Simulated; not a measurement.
# Calculations on CHClOSi

## 1. Relaxation

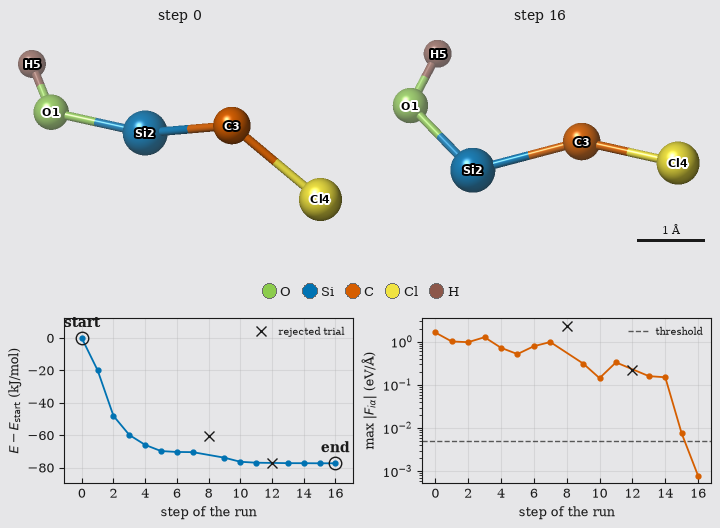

First and last geometry of a relaxation of CHClOSi, with the history of the run. The picture is a ball-and-stick view, seen at a tilt.

All numbers below come from RKS PBE0-D4/def2-TZVP.

Input
```yaml
crystal:
  periodic: [false, false, false]
  atoms:
    - {symbol: O, position_ang: [-0.517410, 1.679830, 0.108930]}
    - {symbol: Si, position_ang: [-0.130780, 0.130970, 0.084980]}
    - {symbol: C, position_ang: [0.860970, -1.276460, 0.121550]}
    - {symbol: Cl, position_ang: [0.242250, -2.891020, 0.248100]}
    - {symbol: H, position_ang: [-0.455030, 2.356680, -0.563560]}
basis:
  gaussian: {orbitals: def2-TZVP}
hamiltonian: {xc: pbe0, dispersion: d4}
relax: {f_tol: 0.005, max_steps: 200}
```

> What do the curves and the structures tell?

It converged. The energy falls by 77.3 kJ/mol in 14 accepted moves (16 points after the start). Largest force component: 1.6 eV/Å at the start, 0.00079 eV/Å at the end. The line search rejected the trial steps at points 8, 12 of the run, counted from 0. Si2 moves most after the best rigid fit: 0.80 Å. By element the largest moves are Si 0.80 Å, H 0.73 Å, C 0.65 Å, Cl 0.55 Å, O 0.11 Å. Near-neighbour distances that change, for instance: C3–Cl4 1.734 → 1.630 Å, O1–Si2 1.597 → 1.646 Å, Si2–C3 1.722 → 1.707 Å. Among the angles between lasting bonds that change: O1–Si2–C3 158.7° → 118.4°, Si2–C3–Cl4 123.9° → 149.0°, Si2–O1–H5 131.3° → 117.8°. Among other motions, groups turn about O1–Si2 by about 75°. The run took roughly 50 core-seconds on a shared host.

| step | E − E(0), kJ/mol | largest force component, eV/Å | note |
| --- | --- | --- | --- |
| 0 | 0.00 | 1.6390 |  |
| 1 | -19.88 | 1.0160 |  |
| 2 | -48.03 | 0.9785 |  |
| 3 | -59.80 | 1.2740 |  |
| 4 | -65.92 | 0.7247 |  |
| 5 | -69.73 | 0.5185 |  |
| 6 | -70.28 | 0.7890 |  |
| 7 | -70.40 | 0.9865 |  |
| 8 | -60.43 | 2.3720 | rejected |
| 9 | -73.82 | 0.3136 |  |
| 10 | -76.34 | 0.1439 |  |
| 11 | -76.92 | 0.3332 |  |
| 12 | -76.89 | 0.2230 | rejected |
| 13 | -77.19 | 0.1599 |  |
| 14 | -77.22 | 0.1506 |  |
| 15 | -77.28 | 0.0075 |  |
| 16 | -77.28 | 0.0008 |  |

## 2. Distortion

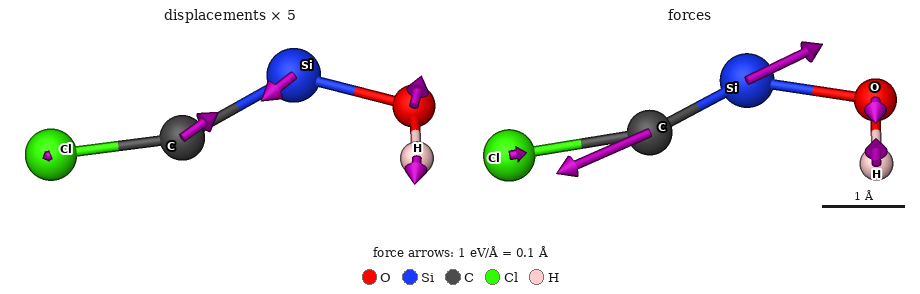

Left: CHClOSi, with purple arrows for the displacements applied to it. Right: the displaced structure with the computed forces. The picture is a ball-and-stick view, seen from a free direction.

All numbers below come from RKS PBE-D4/def2-TZVPP.

Question: How do the forces relate to the distortion?

Answer: All atoms are moved at random (σ = 0.09 Å) from the PBE0-D4/def2-TZVP minimum. Energy change: +37.5 kcal/mol. The largest force is 13 eV/Å, on the C atom. The forces mostly point back along the displacements (cosine −0.93). At other levels of theory the same distortion costs 38.7 kcal/mol (RKS r2SCAN-D4/def2-TZVPP), 39.2 kcal/mol (RKS PBE0-D4/def2-TZVPP), 38.2 kcal/mol (RKS wB97M-V/def2-TZVPP), 38.4 kcal/mol (RHF-CCSD(T), frozen core/def2-TZVPP). Some distances before and after: C–Si 1.707 → 1.482 Å, H–O 0.960 → 1.133 Å, C–Cl 1.630 → 1.753 Å, O–Si 1.646 → 1.683 Å. Bond angles that change, for instance: Si–O–H 117.8° → 109.5°, O–Si–C 118.4° → 125.2°.

## 3. Distortion

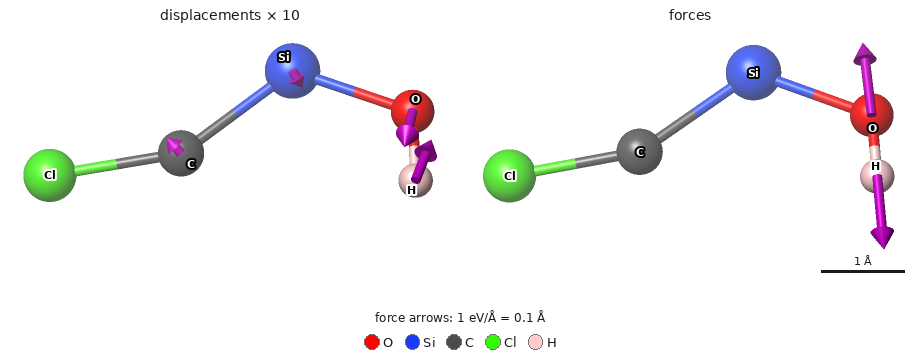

Left: CHClOSi, with purple arrows for the displacements applied to it. Right: the displaced structure with the computed forces. Style: ball-and-stick. Shown at a tilt.

These are results of RKS wB97M-V/def2-TZVPP, not measurements.

> How do the forces relate to the distortion?

All atoms are moved at random (σ = 0.04 Å) from the PBE0-D4/def2-TZVP minimum. It costs 0.530 eV. The largest forces, 10 eV/Å, act on O and H. The forces mostly point back along the displacements (cosine −0.85). At other levels of theory the same distortion costs 0.595 eV (RKS PBE-D4/def2-TZVPP), 0.544 eV (RKS r2SCAN-D4/def2-TZVPP), 0.529 eV (RKS PBE0-D4/def2-TZVPP), 0.544 eV (RHF-CCSD(T), frozen core/def2-TZVPP). Near-neighbour distances before and after: H–O 0.960 → 0.837 Å, C–Cl 1.630 → 1.621 Å, O–Si 1.646 → 1.655 Å. Bond angles that change, for instance: Si–O–H 117.8° → 121.2°.
